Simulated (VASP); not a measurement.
**Blue phosphorene and its bilayer**

What are the lattice, gap and band positions of blue phosphorene, and what does a second sheet change?

Main program and level: VASP 6.6.1; PBE with D3(BJ); plane waves and PAW (P).

### Step 1. Starting point

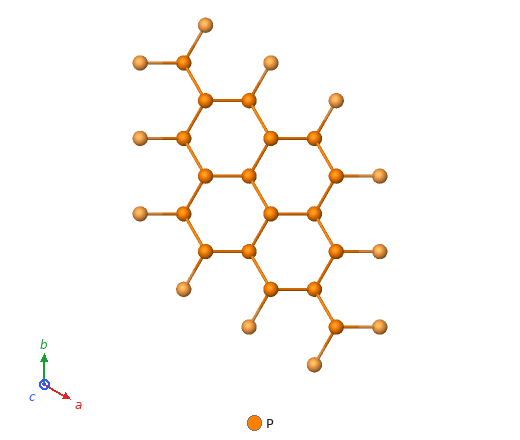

The cell as given, from above (phosphorus orange). 3×3×1 cells are drawn. Some periodic images of atoms are drawn too.

The cell holds 2 atoms: 2 P. Cell: a = 3.280 Å, b = 3.280 Å, c = 22.000 Å, α = 90.0°, β = 90.0°, γ = 120.0°. Vacuum lies along c.

As a file:

```xyz
2
Lattice="3.2800 0.0000 0.0000 -1.6400 2.8406 0.0000 0.0000 0.0000 22.0000" Properties=species:S:1:pos:R:3
P     0.0000    1.8937   10.3800
P     1.6400    0.9469   11.6200
```

### Step 2. Relaxing the monolayer

The sheet's cell relaxes in its plane with the atoms, while the vacuum is kept.

The input, INCAR:

```
SYSTEM = P
PREC = Normal
ENCUT = 350
EDIFF = 1E-06
NELM = 120
ISMEAR = 0
SIGMA = 0.03
LREAL = .FALSE.
ALGO = Normal
GGA = PE
IVDW = 12
NBANDS = 11
LORBIT = 11
LWAVE = .FALSE.
LCHARG = .FALSE.
KPAR = 4
IBRION = 2
NSW = 50
ISIF = 3
EDIFFG = -0.015
POTIM = 0.4
IDIPOL = 3
LDIPOL = .TRUE.
DIPOL = 0.5 0.5 0.5
LATTICE_CONSTRAINTS = .TRUE. .TRUE. .FALSE.
```

The input, POSCAR:

```
P
1.0
    3.2800000000      0.0000000000      0.0000000000
   -1.6400000000      2.8405633244      0.0000000000
    0.0000000000      0.0000000000     22.0000000000
P
2
Direct
    0.3333333333      0.6666666667      0.4718181818
    0.6666666667      0.3333333333      0.5281818182
```

The input, KPOINTS:

```
Automatic mesh
0
Gamma
12 12 1
0 0 0
```

Potentials, in the order of the species: P (PBE family, release 64).

Command:

```
$ mpirun -np 4 vasp_std
```

Log:

```text
[banner, memory and clock lines left out]
running    4 mpi-ranks, on    1 nodes
 distrk:  each k-point on    1 cores,    4 groups
 distr:  one band on    1 cores,    1 groups

 POSCAR found type information on POSCAR P
 POSCAR found :  1 types and       2 ions
 LDA part: xc-table for (Slater+PW92), standard interpolation
 POSCAR, INCAR and KPOINTS ok, starting setup
 FFT: planning ... GRIDC
 FFT: planning ... GRID_SOFT
 FFT: planning ... GRID
 WAVECAR not read
 entering main loop
       N       E                     dE             d eps       ncg     rms          rms(c)
DAV:   1     0.522771530675E+02    0.52277E+02   -0.26498E+03   418   0.450E+02
DAV:   2    -0.634722014905E+01   -0.58624E+02   -0.52897E+02   695   0.936E+01
DAV:   3    -0.107769403834E+02   -0.44297E+01   -0.44163E+01   582   0.347E+01
DAV:   4    -0.108264633601E+02   -0.49523E-01   -0.49505E-01   630   0.425E+00
DAV:   5    -0.108268416697E+02   -0.37831E-03   -0.37830E-03   612   0.338E-01    0.694E+00
DAV:   6    -0.107546494472E+02    0.72192E-01   -0.45584E-02   511   0.106E+00    0.406E+00
DAV:   7    -0.107230151990E+02    0.31634E-01   -0.80903E-02   554   0.145E+00    0.232E-01
DAV:   8    -0.107232721595E+02   -0.25696E-03   -0.38648E-03   521   0.417E-01    0.787E-02
DAV:   9    -0.107232879690E+02   -0.15809E-04   -0.17632E-04   654   0.840E-02    0.558E-02
DAV:  10    -0.107233063763E+02   -0.18407E-04   -0.86153E-05   543   0.461E-02    0.184E-02
DAV:  11    -0.107233200730E+02   -0.13697E-04   -0.99020E-06   588   0.178E-02    0.114E-02
DAV:  12    -0.107234211159E+02   -0.10104E-03   -0.37323E-05   501   0.213E-02    0.147E-02
DAV:  13    -0.107234314059E+02   -0.10290E-04   -0.10058E-06   643   0.526E-03    0.775E-03
DAV:  14    -0.107234920939E+02   -0.60688E-04   -0.36180E-06   544   0.753E-03    0.204E-03
DAV:  15    -0.107235052622E+02   -0.13168E-04   -0.22649E-07   637   0.191E-03    0.212E-03
DAV:  16    -0.107235248183E+02   -0.19556E-04   -0.35891E-07   515   0.172E-03    0.204E-03
DAV:  17    -0.107235265274E+02   -0.17091E-05   -0.13193E-08   516   0.379E-04    0.644E-04
DAV:  18    -0.107235282427E+02   -0.17152E-05   -0.33552E-08   438   0.636E-04    0.370E-04
DAV:  19    -0.107235283258E+02   -0.83142E-07   -0.87287E-10   424   0.176E-04
   1 F= -.11144453E+02 E0= -.11144453E+02  d E =-.111445E+02
 curvature:   0.00 expect dE= 0.000E+00 dE for cont linesearch  0.000E+00
 trial: gam= 0.00000 g(F)=  0.485E-03 g(S)=  0.952E-02 ort = 0.000E+00 (trialstep = 0.100E+01)
 search vector abs. value=  0.100E-01
 bond charge predicted
       N       E                     dE             d eps       ncg     rms          rms(c)
DAV:   1    -0.107238610357E+02   -0.33279E-03   -0.26013E-01   465   0.269E+00    0.507E-01
DAV:   2    -0.107207901246E+02    0.30709E-02   -0.10338E-02   474   0.656E-01    0.304E-01
DAV:   3    -0.107190776328E+02    0.17125E-02   -0.27409E-03   533   0.272E-01    0.696E-02
DAV:   4    -0.107189936466E+02    0.83986E-04   -0.23227E-04   583   0.871E-02    0.359E-02
DAV:   5    -0.107189904049E+02    0.32417E-05   -0.10272E-05   586   0.207E-02    0.630E-03
DAV:   6    -0.107189889960E+02    0.14089E-05   -0.29582E-06   566   0.982E-03    0.457E-03
DAV:   7    -0.107189884239E+02    0.57211E-06   -0.67990E-07   459   0.450E-03
   2 F= -.11148498E+02 E0= -.11148498E+02  d E =-.404484E-02
[...]
3 F= -.11148674E+02 E0= -.11148674E+02  d E =-.422060E-02
 curvature:  -0.41 expect dE=-0.309E-03 dE for cont linesearch -0.142E-06
 trial: gam= 0.08068 g(F)=  0.719E-03 g(S)=  0.297E-04 ort =-0.586E-04 (trialstep = 0.967E+00)
 search vector abs. value=  0.804E-03
 bond charge predicted
       N       E                     dE             d eps       ncg     rms          rms(c)
DAV:   1    -0.107202429471E+02    0.36517E-03   -0.13809E-02   481   0.621E-01    0.775E-02
DAV:   2    -0.107201104487E+02    0.13250E-03   -0.67887E-04   555   0.160E-01    0.369E-02
DAV:   3    -0.107200657453E+02    0.44703E-04   -0.64801E-05   556   0.438E-02    0.176E-02
DAV:   4    -0.107200540186E+02    0.11727E-04   -0.18568E-05   564   0.227E-02    0.110E-02
DAV:   5    -0.107200525941E+02    0.14245E-05   -0.23796E-06   517   0.896E-03    0.506E-03
DAV:   6    -0.107200525811E+02    0.12998E-07   -0.22174E-07   382   0.277E-03
   4 F= -.11149033E+02 E0= -.11149033E+02  d E =-.358567E-03
 trial-energy change:   -0.000359  1 .order   -0.000359   -0.000719    0.000001
 step:   0.9655(harm=  0.9655)  dis= 0.00336  next Energy=   -11.149033 (dE=-0.359E-03)
 reached required accuracy - stopping structural energy minimisation
```

It took 6.2 s on 4 MPI ranks of Intel Xeon 6975P-C (Granite Rapids), shared host; peak memory 0.71 GiB.

The logs omit lines about the potential files and the build; timing stands in the text.

Parts of OUTCAR (step 2):

```text
ion  position               nearest neighbor table
   1  0.333  0.667  0.472-   2 2.26   2 2.26   2 2.26
   2  0.667  0.333  0.528-   1 2.26   1 2.26   1 2.26

  LATTYP: Found a hexagonal cell.
 ALAT       =     3.2800000000
 C/A-ratio  =     6.7073170732

 Subroutine GETGRP returns: Found 12 space group operations
 (whereof 12 operations were pure point group operations)

The static configuration has the point symmetry D_3d.

 Found     19 irreducible k-points:

   k-points           NKPTS =     19   k-points in BZ     NKDIM =     19   number of bands    NBANDS=     11

   dimension x,y,z NGX =    16 NGY =   16 NGZ =  108
   dimension x,y,z NGXF=    32 NGYF=   32 NGZF=  216

   ENCUT  =  350.0 eV  25.72 Ry    5.07 a.u.   5.00  5.00 33.56*2*pi/ulx,y,z

   NELECT =      10.0000    total number of electrons

 k-points in reciprocal lattice and weights: Automatic mesh
   0.00000000  0.00000000  0.00000000       0.007
   0.08333333  0.00000000  0.00000000       0.042
   0.16666667  0.00000000  0.00000000       0.042
   0.25000000  0.00000000  0.00000000       0.042
   0.33333333  0.00000000  0.00000000       0.042
   0.41666667  0.00000000  0.00000000       0.042
   0.50000000  0.00000000  0.00000000       0.021
   0.08333333  0.08333333  0.00000000       0.042
   0.16666667  0.08333333  0.00000000       0.083
[...]
0.33333333  0.25000000  0.00000000       0.083
   0.33333333  0.33333333  0.00000000       0.014

 Edisp (eV)   -0.42807

 dipolmoment           0.000000      0.000000      0.000000 electrons x Angstroem

 average (electrostatic) potential at core
       1 -92.0685       2 -92.0685

 E-fermi :  -3.8803

 k-point     1 :       0.0000    0.0000    0.0000
  band No.  band energies     occupation
      1     -18.2612      2.00000
      2     -10.4998      2.00000
      3      -4.4926      2.00000
      4      -4.0403      2.00000
      5      -4.0403      2.00000
      6       0.0028      0.00000
      7       0.0028      0.00000
      8       0.0462      0.00000
      9       1.3023      0.00000
     10       1.8347      0.00000
    ...

 k-point     2 :       0.0833    0.0000    0.0000
  band No.  band energies     occupation
      1     -18.1467      2.00000
      2     -10.4190      2.00000
      3      -4.9408      2.00000
      4      -4.4233      2.00000
      5      -4.2987      2.00000
      6      -0.3015      0.00000
      7       0.3311      0.00000
      8       0.8797      0.00000
      9       1.4588      0.00000
     10       1.9533      0.00000
    ...

 k-point     3 :       0.1667    0.0000    0.0000
  band No.  band energies     occupation
      1     -17.8057      2.00000
      2     -10.2175      2.00000
      3      -6.5765      2.00000
      4      -4.8533      2.00000
      5      -4.2449      2.00000
      6      -0.9931      0.00000
      7       0.9851      0.00000
      8       1.7065      0.00000
      9       1.9178      0.00000
     10       2.4214      0.00000
    ...

 Edisp (eV)   -0.42898

  Total       0.00111     0.00111    -0.01307     0.00000     0.00000     0.00000
  in kB       0.00887     0.00887    -0.10407     0.00000     0.00000     0.00000
  external pressure =       -0.03 kB  Pullay stress =        0.00 kB

  energy-cutoff  :      350.00
  volume of cell :      201.20
      direct lattice vectors                 reciprocal lattice vectors
     3.249685328  0.000000000  0.000000000     0.307722102  0.177663438  0.000000000
    -1.624842664  2.814310049  0.000000000     0.000000000  0.355326877  0.000000000
     0.000000000  0.000000000 22.000000000     0.000000000  0.000000000  0.045454545

 POSITION                                       TOTAL-FORCE (eV/Angst)
 -----------------------------------------------------------------------------------
     -0.00000      1.87621     10.37919        -0.000000      0.000000     -0.000282
      1.62484      0.93810     11.62081         0.000000      0.000000      0.000282
 -----------------------------------------------------------------------------------
    total drift:                                0.000000      0.000000      0.000000

  FREE ENERGIE OF THE ION-ELECTRON SYSTEM (eV)
  ---------------------------------------------------
  free  energy   TOTEN  =       -11.1490325988 eV

  energy  without entropy=      -11.1490325988  energy(sigma->0) =      -11.14903260

 reached required accuracy - stopping structural energy minimisation

 vacuum level on the upper side and lower side of the slab         2.139         2.139

 total charge
# of ion       s       p       d       tot
------------------------------------------
    1        1.096   1.364   0.000   2.459
    2        1.096   1.364   0.000   2.459
--------------------------------------------------
tot          2.191   2.727   0.000   4.918

[... 3 further parts left out ...]
```

CONTCAR:

```
P
   1.00000000000000
     3.2496853284727183    0.0000000000000000    0.0000000000000000
    -1.6248426642363591    2.8143100487503521    0.0000000000000000
     0.0000000000000000    0.0000000000000000   22.0000000000000000
  P
     2
Direct
     0.3333333332999970    0.6666666667000030    0.4717813342906965
     0.6666666667000030    0.3333333332999970    0.5282186657093035
```

The gap is read on the k-mesh alone, so it is an upper bound where the band edges lie off the mesh. The run keeps the 12 symmetry operations of its start, so it cannot find a distortion of lower symmetry.

Relaxation path:

| step | energy less that of the first step (eV) | largest force (eV/Å) | pressure (GPa) | volume (Å³) |
| --- | --- | --- | --- | --- |
| 1 | 0.0000 | 0.0793 | -0.29 | 204.98 |
| 2 | -0.0040 | 0.1334 | 0.07 | 201.07 |
| 3 | -0.0042 | 0.0965 | 0.01 | 201.71 |
| 4 | -0.0046 | 0.0003 | 0.00 | 201.20 |

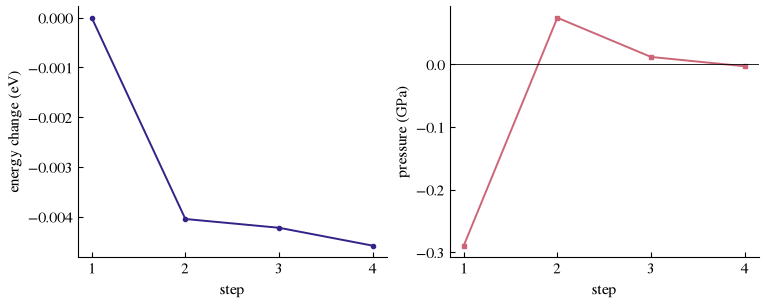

Energy and pressure along the relaxation.

| cell as run | before | after | change |
| --- | --- | --- | --- |
| a (Å) | 3.280 | 3.250 | -0.9 % |
| b (Å) | 3.280 | 3.250 | -0.9 % |

The relaxed structure:

```cif
data_structure
_symmetry_space_group_name_H-M 'P 1'
_symmetry_Int_Tables_number 1
_cell_length_a 3.2497
_cell_length_b 3.2497
_cell_length_c 22.0000
_cell_angle_alpha 90.000
_cell_angle_beta 90.000
_cell_angle_gamma 120.000
_cell_volume 201.20
loop_
_atom_site_label
_atom_site_type_symbol
_atom_site_fract_x
_atom_site_fract_y
_atom_site_fract_z
_atom_site_occupancy
P1 P 0.33333 0.66667 0.47178 1
P2 P 0.66667 0.33333 0.52822 1
```

This step gave:

```
electronic cycles              : 37
electrons                      : 10
free energy (TOTEN)            : -11.15 eV
Fermi energy                   : -3.880 eV
metallic                       : no
dipole moment                  : 0, 0, 0 e·Å
gap on the k-mesh              : 2.003 eV
least direct gap on the k-mesh : 2.252 eV
```

The run ended after 4 ionic steps, 0.005 eV below its first step, once forces and stress met EDIFFG = -0.015.

### Step 3. A second relaxation

The plane waves were chosen for the start cell, so the relaxation is repeated from its end.

Edit INCAR of step 2 so:

```diff
@@ -17,3 +17,3 @@
 IBRION = 2
-NSW = 50
+NSW = 30
 ISIF = 3
```

The input, POSCAR:

```
P
1.0
    3.2496853285      0.0000000000      0.0000000000
   -1.6248426642      2.8143100488      0.0000000000
    0.0000000000      0.0000000000     22.0000000000
P
2
Direct
    0.3333333333      0.6666666667      0.4717813343
    0.6666666667      0.3333333333      0.5282186657
```

KPOINTS is that of step 2.

Command:

```
$ mpirun -np 4 vasp_std
```

Log:

```text
[... set-up lines as in an earlier step ...]
 entering main loop
       N       E                     dE             d eps       ncg     rms          rms(c)
DAV:   1     0.558969065492E+02    0.55897E+02   -0.26122E+03   418   0.448E+02
DAV:   2    -0.587134893902E+01   -0.61768E+02   -0.55149E+02   696   0.100E+02
DAV:   3    -0.107560097153E+02   -0.48847E+01   -0.46631E+01   605   0.358E+01
DAV:   4    -0.108304258713E+02   -0.74416E-01   -0.74192E-01   618   0.474E+00
DAV:   5    -0.108312265755E+02   -0.80070E-03   -0.80011E-03   578   0.441E-01    0.716E+00
DAV:   6    -0.107527775102E+02    0.78449E-01   -0.52731E-02   532   0.115E+00    0.416E+00
DAV:   7    -0.107193501754E+02    0.33427E-01   -0.90766E-02   565   0.154E+00    0.266E-01
DAV:   8    -0.107195548725E+02   -0.20470E-03   -0.44814E-03   537   0.457E-01    0.874E-02
DAV:   9    -0.107195509264E+02    0.39460E-05   -0.22008E-04   689   0.932E-02    0.587E-02
DAV:  10    -0.107195510157E+02   -0.89314E-07   -0.99956E-05   541   0.503E-02    0.134E-02
DAV:  11    -0.107195643125E+02   -0.13297E-04   -0.10532E-05   596   0.186E-02    0.127E-02
DAV:  12    -0.107196665256E+02   -0.10221E-03   -0.44074E-05   504   0.241E-02    0.174E-02
DAV:  13    -0.107196825894E+02   -0.16064E-04   -0.16425E-06   637   0.652E-03    0.802E-03
DAV:  14    -0.107197565660E+02   -0.73977E-04   -0.47891E-06   547   0.885E-03    0.679E-03
DAV:  15    -0.107197648138E+02   -0.82478E-05   -0.13441E-07   617   0.169E-03    0.282E-03
DAV:  16    -0.107197885856E+02   -0.23772E-04   -0.45628E-07   529   0.202E-03    0.365E-03
DAV:  17    -0.107197907474E+02   -0.21618E-05   -0.20787E-08   518   0.557E-04    0.171E-03
DAV:  18    -0.107197926684E+02   -0.19210E-05   -0.35534E-08   460   0.741E-04    0.842E-04
DAV:  19    -0.107197928328E+02   -0.16440E-06   -0.23086E-09   427   0.258E-04
   1 F= -.11148773E+02 E0= -.11148773E+02  d E =-.111488E+02
 curvature:   0.00 expect dE= 0.000E+00 dE for cont linesearch  0.000E+00
 trial: gam= 0.00000 g(F)=  0.156E-07 g(S)=  0.103E-06 ort = 0.000E+00 (trialstep = 0.100E+01)
 search vector abs. value=  0.119E-06
 reached required accuracy - stopping structural energy minimisation
```

It took 3.4 s on 4 MPI ranks; peak memory 0.68 GiB; 11 s of CPU time.

OUTCAR, selected parts (step 3):

```text
  LATTYP: Found a hexagonal cell.
 ALAT       =     3.2496853285
 C/A-ratio  =     6.7698862432

The static configuration has the point symmetry D_3d.

 Found     19 irreducible k-points:

   ENCUT  =  350.0 eV  25.72 Ry    5.07 a.u.   4.96  4.96 33.56*2*pi/ulx,y,z

   NELECT =      10.0000    total number of electrons

 E-fermi :  -3.8705

 k-point     1 :       0.0000    0.0000    0.0000
  band No.  band energies     occupation
      1     -18.2580      2.00000
      2     -10.4968      2.00000
      3      -4.4898      2.00000
      4      -4.0371      2.00000
      5      -4.0371      2.00000
      6       0.0059      0.00000
      7       0.0059      0.00000
      8       0.0494      0.00000
      9       1.3205      0.00000
     10       1.8681      0.00000
    ...

 k-point     2 :       0.0833    0.0000    0.0000
  band No.  band energies     occupation
      1     -18.1436      2.00000
      2     -10.4160      2.00000
      3      -4.9376      2.00000
      4      -4.4205      2.00000
      5      -4.2955      2.00000
      6      -0.2983      0.00000
      7       0.3345      0.00000
      8       0.8837      0.00000
      9       1.4763      0.00000
     10       1.9863      0.00000
    ...

 Edisp (eV)   -0.42898

  Total      -0.00164    -0.00164    -0.01908    -0.00000     0.00000     0.00000
  in kB      -0.01303    -0.01303    -0.15192    -0.00000     0.00000     0.00000
  external pressure =       -0.06 kB  Pullay stress =        0.00 kB

  energy-cutoff  :      350.00
  volume of cell :      201.20
      direct lattice vectors                 reciprocal lattice vectors
     3.249685329  0.000000000  0.000000000     0.307722102  0.177663438  0.000000000
    -1.624842664  2.814310049  0.000000000     0.000000000  0.355326877  0.000000000
     0.000000000  0.000000000 22.000000000     0.000000000  0.000000000  0.045454545

 POSITION                                       TOTAL-FORCE (eV/Angst)
 -----------------------------------------------------------------------------------
     -0.00000      1.87621     10.37919         0.000000      0.000000     -0.000449
      1.62484      0.93810     11.62081        -0.000000     -0.000000      0.000449
 -----------------------------------------------------------------------------------
    total drift:                                0.000000     -0.000000      0.000000

  FREE ENERGIE OF THE ION-ELECTRON SYSTEM (eV)
  ---------------------------------------------------
  free  energy   TOTEN  =       -11.1487728504 eV

  energy  without entropy=      -11.1487728504  energy(sigma->0) =      -11.14877285

 vacuum level on the upper side and lower side of the slab         2.134         2.134

[... 6 parts as in an earlier step ...]

[... 7 further parts left out ...]
```

Little changed from the start: no atom moved by 0.005 Å and no cell edge by 0.1 %.

This step gave:

| Item | Value |
| --- | --- |
| electronic cycles | 19 |
| Fermi energy | -3.870 eV |

The start already met the threshold, so nothing moved.

(Part 1 of 4 ends here.)

[Lines on the potential files, build, host, timing and source positions are cut from VASP's logs without a mark.]

[Logs are printed without paths, hosts, clocks, repeated set-up lines and the standing remarks that a program may print on its own settings, such as how far it seeks lower states.]

[Hosts, paths, dates, database ids (printed as entryN), source tags and the programs' standing remarks are cut or masked in the printed files.]

[Runs that stopped without an error message from VASP are left out.]

[In band tables of VASP the shares of atoms and orbitals are scaled to a sum of 1 inside the atoms' spheres.]
